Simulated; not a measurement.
## CH6B2ClNSi: nudged elastic band

The run: nudged elastic band of CH6B2ClNSi. Method and program: RKS r2SCAN-D4/6-31G.

It belongs to a series of runs on one base structure; here: band between the two ends. Figures and captions count atoms from 1; the log counts them from 0 in places.

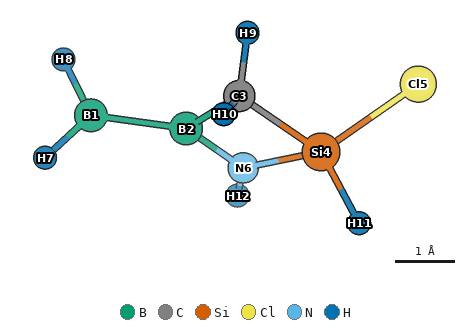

Fig. 1: The structure as given in the input (ball-and-stick view, seen at an oblique angle; atoms are numbered from 1 in the order of the input).

Summary

| quantity | value |
| --- | --- |
| outcome | converged |
| highest image above the start | 0.243 eV |
| highest image above the end | 0.243 eV |
| hardware | 1 thread of Intel Xeon @ 2.50GHz (Skylake/Cascade Lake), 189 GiB of memory available, shared host |
| wall time | 10 min |
| peak memory | 0.17 GiB |

Remarks

Whether the highest image is a saddle point, and of what order, was not checked.

Input
```yaml
crystal:
  periodic: [false, false, false]
  atoms:
    - { symbol: B, position_ang: [-2.266646, -0.24204, 0.322785] }
    - { symbol: B, position_ang: [-0.613177, -0.155648, 0.218767] }
    - { symbol: C, position_ang: [0.190558, 0.66202, -0.952611] }
    - { symbol: Si, position_ang: [1.742614, 0.178761, 0.059044] }
    - { symbol: Cl, position_ang: [3.193996, -1.163662, -0.893917] }
    - { symbol: "N", position_ang: [0.47197, -0.664894, 1.011959] }
    - { symbol: H, position_ang: [-2.92021, 0.610519, 0.863386] }
    - { symbol: H, position_ang: [-2.896613, -1.10587, -0.227344] }
    - { symbol: H, position_ang: [0.141713, 0.188175, -1.940129] }
    - { symbol: H, position_ang: [-0.023657, 1.730065, -1.064866] }
    - { symbol: H, position_ang: [2.597116, 1.162801, 0.806794] }
    - { symbol: H, position_ang: [0.459337, -1.255426, 1.830032] }
basis:
  gaussian: { orbitals: "6-31G" }
hamiltonian:
  xc: r2scan
  dispersion: d4
neb:
  order_check: false
  images: 5
  f_tol: 0.03
  max_iterations: 28
  initial_path: idpp
  final_atoms:
    - { symbol: B, position_ang: [-2.26725593, -0.23964674, 0.32467955] }
    - { symbol: B, position_ang: [-0.61401284, -0.1556133, 0.21363467] }
    - { symbol: C, position_ang: [0.19224253, 0.66169205, -0.95569331] }
    - { symbol: Si, position_ang: [1.74183763, 0.17807763, 0.05894534] }
    - { symbol: Cl, position_ang: [3.19952448, -1.15996472, -0.89052177] }
    - { symbol: "N", position_ang: [0.46967887, -0.66888792, 1.00668594] }
    - { symbol: H, position_ang: [-2.90357601, -1.10114364, -0.22236724] }
    - { symbol: H, position_ang: [-2.91427379, 0.61163788, 0.87540084] }
    - { symbol: H, position_ang: [0.14579378, 0.18654214, -1.94273857] }
    - { symbol: H, position_ang: [-0.02200404, 1.72952964, -1.0694689] }
    - { symbol: H, position_ang: [2.59135653, 1.16315992, 0.8113958] }
    - { symbol: H, position_ang: [0.45768979, -1.26058193, 1.82394765] }
```

Command:
```bash
dft run input.yaml --threads 1 --pin off --max-ram 2048MiB --backend cpu --events-out ev --progress --plain --runs-dir out
```

The program's output
```
Engine: dft, x86_64-unknown-linux-gnu
Functional definition: r2SCAN
  parameter k0 = 0.174
  parameter k1 = 0.065
  parameter a1 = 4.9479
  exchange = r2scan_x(k0 = k0, k1 = k1, a1 = a1)
  correlation = r2scan_c
1043 factors; integrals over basis functions are off by at most 2.1e-4 eV
mean field evaluation 1: about -24362.5581 eV, gradient 6.4e1 eV
mean field evaluation 2: about -24338.4292 eV, gradient 1.1e2 eV
mean field evaluation 4: about -24371.7602 eV, gradient 9.0e0 eV
mean field evaluation 8: about -24371.9737 eV, gradient 1.5e-1 eV
mean field evaluation 16: about -24371.9738 eV, gradient 3.1e-5 eV
mean field -24371.97377187 eV, -895.6535161990 hartree, gradient 3.1e-5 eV, S^2 0.000000; 0 other end points of the search recorded, 0 dependent functions left out
the calculation of the forces begins
reference -24371.97378193 eV, -895.6535165688 hartree; 30, 30 occupied and 44, 44 virtual orbitals, 1043 factors
1043 factors; integrals over basis functions are off by at most 2.1e-4 eV
mean field evaluation 32: about -24371.9738 eV, gradient 3.1e-5 eV
mean field -24371.97382278 eV, -895.6535180701 hartree, gradient 3.1e-5 eV, S^2 0.000000; 0 other end points of the search recorded, 0 dependent functions left out
[... from here on the field's lines of each further geometry are left out, up to the last ...]
NEB iter   1: max|band force component| = 1.422e0 eV/Å  barrier→ = 0.4487 eV  barrier← = 0.4488 eV  Δτ_max = 0.1181 Å  (182 SCF iters)
NEB iter   2: max|band force component| = 4.319e-1 eV/Å  barrier→ = 0.2574 eV  barrier← = 0.2574 eV  CI = image 3  Δτ_max = 0.0533 Å  (140 SCF iters)
NEB iter   3: max|band force component| = 1.883e-1 eV/Å  barrier→ = 0.2488 eV  barrier← = 0.2488 eV  CI = image 3  Δτ_max = 0.0392 Å  (138 SCF iters)
NEB iter   4: max|band force component| = 1.231e-1 eV/Å  barrier→ = 0.2444 eV  barrier← = 0.2444 eV  CI = image 3  Δτ_max = 0.0247 Å  (142 SCF iters)
NEB iter   5: max|band force component| = 9.109e-2 eV/Å  barrier→ = 0.2435 eV  barrier← = 0.2435 eV  CI = image 3  Δτ_max = 0.0279 Å  (143 SCF iters)
NEB iter   6: max|band force component| = 5.604e-2 eV/Å  barrier→ = 0.2430 eV  barrier← = 0.2430 eV  CI = image 3  Δτ_max = 0.0110 Å  (133 SCF iters)
NEB iter   7: max|band force component| = 3.856e-2 eV/Å  barrier→ = 0.2429 eV  barrier← = 0.2429 eV  CI = image 3  Δτ_max = 0.0048 Å  (112 SCF iters)
the calculation of the forces begins
reference -24371.90777436 eV, -895.6510908352 hartree; 30, 30 occupied and 44, 44 virtual orbitals, 1043 factors
1043 factors; integrals over basis functions are off by at most 2.1e-4 eV
mean field evaluation 416: about -24371.5188 eV, gradient 8.9e0 eV
mean field -24371.73126210 eV, -895.6446041293 hartree, gradient 1.3e-5 eV, S^2 0.000000; 1 other end points of the search recorded, 0 dependent functions left out
the calculation of the forces begins
reference -24371.73127222 eV, -895.6446045013 hartree; 30, 30 occupied and 44, 44 virtual orbitals, 1043 factors
NEB iter   8: max|band force component| = 1.253e-2 eV/Å  barrier→ = 0.2429 eV  barrier← = 0.2429 eV  CI = image 3  Δτ_max = 0.0000 Å  (246 SCF iters)
```

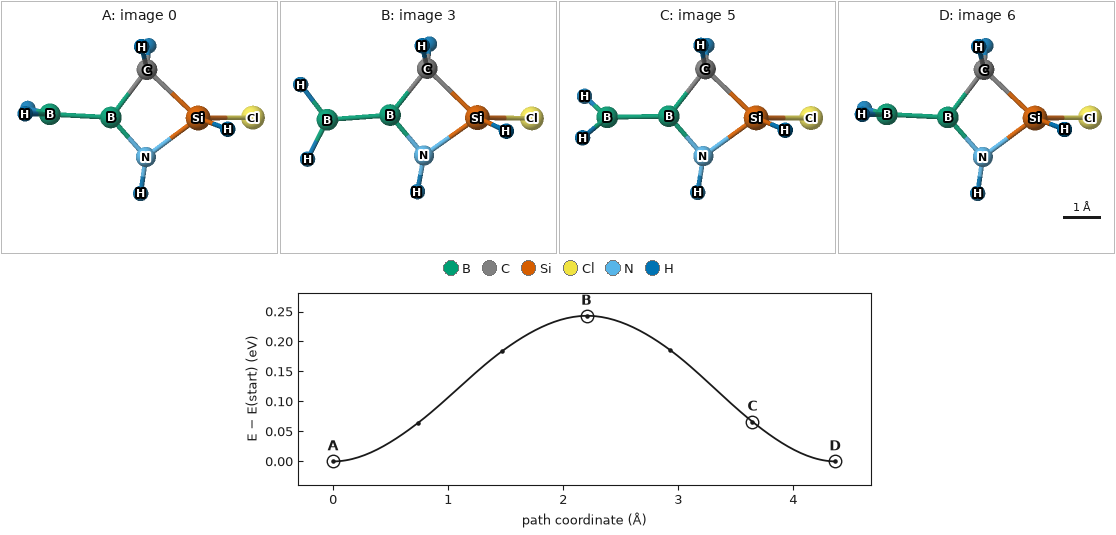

Fig. 2: Images of the last band (counted from 0; ball-and-stick, seen at a tilt) above the energy along the path; the line is a cubic interpolation that uses the forces. The highest image is number 3, 0.243 eV above the start and 0.243 eV above the end (the climbing image); start and end have the same energy. The path is 4.37 Å long. The band converged in 8 iterations.

```
Total energy: -24371.80790433 eV, -895.6474206794 hartree
Atom 0 at    -2.300572    -0.300026     0.339752 Å, force    -0.002674    -0.001150    -0.001958 eV/Å
Atom 1 at    -0.619234    -0.093390     0.106028 Å, force    -0.001587    -0.000604     0.001871 eV/Å
Atom 2 at     0.256481     0.981610    -0.749385 Å, force     0.004968     0.003929    -0.006178 eV/Å
Atom 3 at     1.759683     0.110410     0.042652 Å, force    -0.008913    -0.007912     0.006990 eV/Å
Atom 4 at     3.127110    -0.990772    -1.272168 Å, force     0.000302    -0.001180    -0.000767 eV/Å
Atom 5 at     0.409444    -0.901188     0.697964 Å, force    -0.002006     0.008545    -0.004556 eV/Å
Atom 6 at    -3.122506     0.383646    -0.206845 Å, force     0.000263     0.001351     0.000341 eV/Å
Atom 7 at    -2.726074    -1.154915     1.071993 Å, force     0.000132    -0.001823     0.000805 eV/Å
Atom 8 at     0.191396     0.846980    -1.836264 Å, force     0.000575     0.000400     0.001268 eV/Å
Atom 9 at     0.114088     2.044794    -0.527392 Å, force    -0.000909     0.000140     0.001135 eV/Å
Atom 10 at     2.656561     0.732712     1.075270 Å, force     0.000655    -0.000238    -0.000914 eV/Å
Atom 11 at     0.330625    -1.715060     1.292294 Å, force     0.009193    -0.001457     0.001963 eV/Å
Dipole moment:    -0.254192     0.202284     0.396162 e Å
this run last wrote the band of iteration 8 to [file]
```

The last band as extended XYZ (Å, eV, eV/Å)
```
12
Properties=species:S:1:pos:R:3:forces:R:3 image=0 energy=-24372.05075
B    -2.2666   -0.2420    0.3228    0.0011   0.0060  -0.0083
B    -0.6132   -0.1556    0.2188    0.0015  -0.0001  -0.0045
C     0.1906    0.6620   -0.9526    0.0062   0.0047   0.0033
Si    1.7426    0.1788    0.0590   -0.0097  -0.0071  -0.0092
Cl    3.1940   -1.1637   -0.8939    0.0016   0.0013   0.0001
N     0.4720   -0.6649    1.0120   -0.0136   0.0018   0.0014
H    -2.9202    0.6105    0.8634    0.0010  -0.0009   0.0033
H    -2.8966   -1.1059   -0.2273   -0.0012  -0.0022   0.0034
H     0.1417    0.1882   -1.9401    0.0031  -0.0028   0.0013
H    -0.0237    1.7301   -1.0649   -0.0016   0.0004   0.0005
H     2.5971    1.1628    0.8068   -0.0001   0.0027   0.0028
H     0.4593   -1.2554    1.8300    0.0119  -0.0039   0.0058
12
Properties=species:S:1:pos:R:3:forces:R:3 image=1 energy=-24371.98711
B    -2.2761   -0.2622    0.3503   -0.0059   0.0137  -0.0002
B    -0.6206   -0.1259    0.1482    0.0032  -0.0102   0.0103
C     0.2202    0.7810   -0.9202   -0.0039  -0.0033   0.0003
Si    1.7480    0.1532    0.0478   -0.0037  -0.0052  -0.0037
Cl    3.1595   -1.1434   -1.0222    0.0015  -0.0003   0.0107
N     0.4392   -0.7401    0.9031    0.0069   0.0090   0.0093
H    -2.9736    0.6892    0.5805    0.0230   0.0120   0.0917
H    -2.8560   -1.3101    0.2511   -0.0150  -0.0069  -0.1101
H     0.1834    0.4380   -1.9603   -0.0058  -0.0253  -0.0001
H     0.0276    1.8600   -0.9022   -0.0067  -0.0131  -0.0165
H     2.6271    1.0196    0.9047   -0.0034   0.0155  -0.0105
H     0.3982   -1.4146    1.6532    0.0098   0.0141   0.0189
12
Properties=species:S:1:pos:R:3:forces:R:3 image=2 energy=-24371.86690
B    -2.2915   -0.2792    0.3516   -0.0082   0.0066  -0.0005
B    -0.6207   -0.1062    0.1085    0.0000  -0.0068   0.0039
C     0.2457    0.8870   -0.8508    0.0032  -0.0022  -0.0104
Si    1.7548    0.1304    0.0460   -0.0057  -0.0044   0.0023
Cl    3.1424   -1.0854   -1.1423   -0.0007  -0.0049   0.0139
N     0.4165   -0.8220    0.7990    0.0052   0.0130   0.0057
H    -3.0674    0.6229    0.1899    0.0148   0.0499   0.0864
H    -2.7746   -1.3230    0.7021   -0.0083  -0.0506  -0.0868
H     0.2057    0.6557   -1.9214    0.0004  -0.0185  -0.0067
H     0.0752    1.9625   -0.7240   -0.0057  -0.0101  -0.0174
H     2.6418    0.8748    1.0032   -0.0018   0.0152  -0.0067
H     0.3492   -1.5729    1.4719    0.0068   0.0127   0.0162
12
Properties=species:S:1:pos:R:3:forces:R:3 image=3 energy=-24371.80789
B    -2.3006   -0.3000    0.3398   -0.0027  -0.0011  -0.0020
B    -0.6192   -0.0934    0.1060   -0.0016  -0.0006   0.0019
C     0.2565    0.9816   -0.7494    0.0050   0.0039  -0.0062
Si    1.7597    0.1104    0.0427   -0.0089  -0.0079   0.0070
Cl    3.1271   -0.9908   -1.2722    0.0003  -0.0012  -0.0008
N     0.4094   -0.9012    0.6980   -0.0020   0.0085  -0.0046
H    -3.1225    0.3836   -0.2068    0.0003   0.0014   0.0003
H    -2.7261   -1.1549    1.0720    0.0001  -0.0018   0.0008
H     0.1914    0.8470   -1.8363    0.0006   0.0004   0.0013
H     0.1141    2.0448   -0.5274   -0.0009   0.0001   0.0011
H     2.6566    0.7327    1.0753    0.0007  -0.0002  -0.0009
H     0.3306   -1.7151    1.2923    0.0092  -0.0015   0.0020
12
Properties=species:S:1:pos:R:3:forces:R:3 image=4 energy=-24371.86424
B    -2.2911   -0.3160    0.3259   -0.0081   0.0015  -0.0084
B    -0.6202   -0.1092    0.1191   -0.0024  -0.0042   0.0052
C     0.2466    1.0500   -0.6322    0.0037   0.0041   0.0017
Si    1.7581    0.0927    0.0375   -0.0083  -0.0063   0.0110
Cl    3.1147   -0.8525   -1.4035    0.0001   0.0100  -0.0156
N     0.4176   -0.9827    0.5942    0.0077  -0.0004  -0.0140
H    -3.0904    0.0392   -0.4967    0.0099  -0.0734  -0.0659
H    -2.7535   -0.8308    1.3091   -0.0056   0.0781   0.0669
H     0.1522    1.0102   -1.7253   -0.0049   0.0153   0.0127
H     0.1218    2.0900   -0.3149    0.0002   0.0038   0.0214
H     2.6685    0.6066    1.1173    0.0031  -0.0139   0.0014
H     0.3527   -1.8527    1.1034    0.0045  -0.0145  -0.0164
12
Properties=species:S:1:pos:R:3:forces:R:3 image=5 energy=-24371.98456
B    -2.2736   -0.3225    0.3178   -0.0093   0.0058  -0.0093
B    -0.6200   -0.1614    0.1257    0.0019  -0.0117   0.0051
C     0.2216    1.0864   -0.5136   -0.0036  -0.0060   0.0024
Si    1.7532    0.0769    0.0297   -0.0042  -0.0032   0.0113
Cl    3.1002   -0.6815   -1.5274   -0.0012   0.0162  -0.0144
N     0.4390   -1.0667    0.4843    0.0080  -0.0063  -0.0126
H    -3.0258   -0.3344   -0.6193    0.0190  -0.0900  -0.0322
H    -2.7991   -0.4013    1.3959   -0.0098   0.1129   0.0294
H     0.1091    1.1555   -1.6034   -0.0057   0.0143   0.0147
H     0.0944    2.0866   -0.0880   -0.0060  -0.0039   0.0257
H     2.6793    0.4949    1.1372    0.0033  -0.0109   0.0001
H     0.3986   -1.9877    0.8950    0.0076  -0.0172  -0.0201
12
Properties=species:S:1:pos:R:3:forces:R:3 image=6 energy=-24372.05079
B    -2.2671   -0.2365    0.3284   -0.0047   0.0008  -0.0004
B    -0.6139   -0.1548    0.2146    0.0032  -0.0111  -0.0005
C     0.1916    0.6622   -0.9555    0.0021   0.0066   0.0020
Si    1.7422    0.1754    0.0561   -0.0022  -0.0018  -0.0068
Cl    3.1962   -1.1641   -0.8969    0.0013   0.0015  -0.0006
N     0.4704   -0.6704    1.0054   -0.0036   0.0051   0.0009
H    -2.9056   -1.0966   -0.2183    0.0042   0.0053   0.0040
H    -2.9118    0.6153    0.8809   -0.0019  -0.0010  -0.0034
H     0.1428    0.1879   -1.9428    0.0006  -0.0015   0.0011
H    -0.0212    1.7304   -1.0680    0.0002   0.0006  -0.0011
H     2.5945    1.1586    0.8079   -0.0007  -0.0004   0.0007
H     0.4589   -1.2627    1.8222    0.0014  -0.0040   0.0041
```
